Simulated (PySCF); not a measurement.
**One shape, several levels: CH5Al (AlH2Me)**

Wanted: a comparison of 6 runs (MP2/STO-3G, BCCD(T)/STO-3G, QCISD(T)/STO-3G, CISD/STO-3G, CCSD(T)/STO-3G, FCI/STO-3G) of CH5Al (AlH2Me). 

Program for the calculation: PySCF 2.14.0.

3 further runs of the same task are left out: 3 set aside as unsound or not needed.

### 1 The system as given

CH5Al: 7 atoms, total charge 0, spin state singlet. SMILES: `[H][Al]([H])[CH3]`. The C4–H7 distance was set to 1.977 Å, away from the relaxed value. At this shape a bond of the SMILES string is far longer than usual.

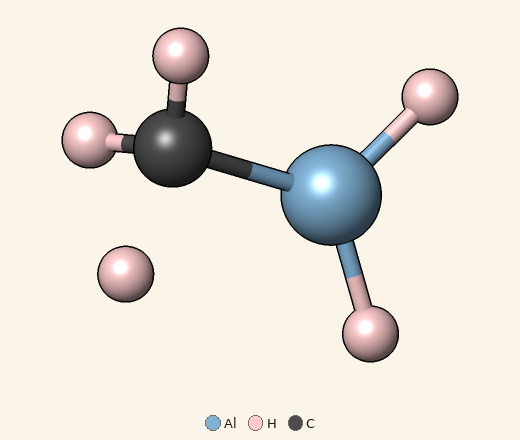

The structure, seen from a chosen angle (aluminium light blue, hydrogen pink, carbon dark grey).

### 2 A single-point energy at MP2/STO-3G (run 1)

Input file input.py:

```python
from pyscf import gto, mp

mol = gto.M(
    atom='''
Al     0.126867     1.541291    -0.481224
H      1.674237     1.646041    -0.438914
H     -0.562453     2.930921    -0.511204
C     -0.862173    -0.179229    -0.481134
H     -0.983983    -0.608529    -1.483484
H     -1.874613    -0.074979    -0.069554
H      0.049890    -1.563640     0.595200
''',
    max_memory=1860,
    verbose=4,
    basis='sto-3g',
    spin=0,
)

myscf = mol.RHF()
myscf.conv_tol = 1e-10
myscf.kernel()
if not myscf.converged:
    myscf = myscf.newton().run(myscf.mo_coeff, myscf.mo_occ)

pt = mp.MP2(myscf, frozen=6).run()
e_tot = pt.e_tot
print(f'total energy: {e_tot:.8f} hartree')
```

Started as:

```console
$ OMP_NUM_THREADS=1 python input.py
```

Standard output:

```text
PySCF version 2.14.0

[... 59 lines left out ...]
converged SCF energy = -279.099468955884
[... 1 line left out ...]
******** <class 'pyscf.mp.mp2.RMP2'> ********
nocc = 6, nmo = 13
frozen orbitals 6
E(RMP2) = -279.227794025568  E_corr = -0.128325069683458
E(SCS-RMP2) = -279.244668525375  E_corr = -0.145199569490504
E_corr(same-spin) = -0.0101429009188212
E_corr(oppo-spin) = -0.118182168764637
total energy: -279.22779403 hartree
```

It took 0.78 s on 1 thread of Arm Neoverse V1, shared host; peak memory 0.12 GiB.

### 3 The energy at BCCD(T)/STO-3G (run 2)

Input file run.py:

```python
from pyscf import gto, cc
from pyscf.cc.bccd import bccd_kernel_

mol = gto.M(
    atom='''
Al     0.239744     2.912618    -0.909382
H      3.163849     3.110567    -0.829427
H     -1.062882     5.538638    -0.966036
C     -1.629271    -0.338694    -0.909211
H     -1.859458    -1.149953    -2.803378
H     -3.542505    -0.141690    -0.131438
H      0.094278    -2.954851     1.124765
''',
    basis='sto-3g',
    max_memory=1860,
    verbose=4,
    unit='bohr',
    charge=0,
)

hf = mol.RHF()
hf.conv_tol = 1e-10
hf.kernel()
if not hf.converged:
    hf = hf.newton().run(hf.mo_coeff, hf.mo_occ)

mycc = cc.CCSD(hf, frozen=6).run()
mycc = bccd_kernel_(mycc, diis=True)
e_t = mycc.ccsd_t()
e_final = mycc.e_tot + e_t
print('E(%s) = %.9f' % ('BCCD(T)', e_final))
```

Started as:

```console
$ OMP_NUM_THREADS=1 python run.py
```

Standard output:

```text
PySCF version 2.14.0

[... 59 lines left out ...]
converged SCF energy = -279.099469073016
[... 12 lines left out ...]
Init t2, MP2 energy = -279.227794096651  E_corr(MP2) -0.128325023635388
[... 13 lines left out ...]
CCSD converged
[... 24 lines left out ...]
CCSD converged
[... 24 lines left out ...]
CCSD converged
[... 22 lines left out ...]
CCSD converged
[... 19 lines left out ...]
CCSD converged
[... 3 lines left out ...]
E(BCCD(T)) = -279.289019602
```

Run time: 1.1 s. Hardware: 1 thread of Arm Neoverse V1, shared host; peak memory 0.12 GiB.

Runs 3 to 5 aren't shown in full; the table further down has their settings and results.

### 4 The energy at FCI/STO-3G (run 6)

Input file job.py:

```python
from pyscf import gto, scf, mcscf
from pyscf import fci

system = gto.M(
    atom='''
Al       0.126867       1.541291      -0.481224
H        1.674237       1.646041      -0.438914
H       -0.562453       2.930921      -0.511204
C       -0.862173      -0.179229      -0.481134
H       -0.983983      -0.608529      -1.483484
H       -1.874613      -0.074979      -0.069554
H        0.049890      -1.563640       0.595200
''',
    spin=0,
    basis='sto-3g',
    verbose=3,
    max_memory=1860,
)

mf = scf.RHF(system)
mf.conv_tol = 1e-10
mf.kernel()
if not mf.converged:
    mf = mf.newton().run(mf.mo_coeff, mf.mo_occ)

cas = mcscf.CASCI(mf, mf.mo_coeff.shape[-1] - 6, (system.nelec[0] - 6, system.nelec[1] - 6))  # full CI above the frozen core
cas.fcisolver = fci.direct_spin0.FCI(system)  # even spin states alone
cas.kernel()
print('<S^2> = %.4f' % cas.fcisolver.spin_square(cas.ci, cas.ncas, cas.nelecas)[0])
etot = cas.e_tot
print('E = %.10f Eh' % etot)
```

Started as:

```console
$ OMP_NUM_THREADS=1 python job.py
```

Standard output:

```text
converged SCF energy = -279.099468955884
CASCI E = -279.289849637606  E(CI) = -25.0397811650596  S^2 = 0.0000000
<S^2> = 0.0000
E = -279.2898496376 Eh
```

It took 51 s on 1 thread of Arm Neoverse V1, shared host; peak memory 0.76 GiB.

### 5 All runs side by side

```csv
run,level,energy (Eh),dipole moment (D) of the reference,HOMO energy (eV),LUMO energy (eV),wall time
1,MP2/STO-3G,-279.227794,1.12,-7.07,6.33,0.78 s
2,BCCD(T)/STO-3G,-279.289020,–,–,–,1.1 s
3,QCISD(T)/STO-3G,-279.289028,1.12,-7.07,6.33,0.88 s
4,CISD/STO-3G,-279.268483,1.12,-7.07,6.33,0.8 s
5,CCSD(T)/STO-3G,-279.289169,1.12,-7.07,6.33,0.88 s
6,FCI/STO-3G,-279.289850,1.12,-7.07,6.33,51 s
```

### 6 Outcome

| quantity | value |
| --- | --- |
| run 6: total energy | -279.28985 Eh |
| run 6: dipole moment (Hartree–Fock density) | 1.12 D |
| run 6: HOMO energy (Hartree–Fock orbitals) | -7.07 eV |
| run 6: LUMO energy (Hartree–Fock orbitals) | 6.33 eV |
| run 6: HOMO–LUMO gap (Hartree–Fock orbitals) | 13.40 eV |
| run 6: correlation energy (6 core orbitals frozen) | -190.4 mEh |

Against full CI in this basis: MP2 +62.1 mEh; BCCD(T) +0.8 mEh; QCISD(T) +0.8 mEh; CISD +21.4 mEh; CCSD(T) +0.7 mEh. In runs 1, 2, 3, 4, 5, 6 the basis is minimal, so the values are rough. All runs together took 56 s, the longest 51 s.
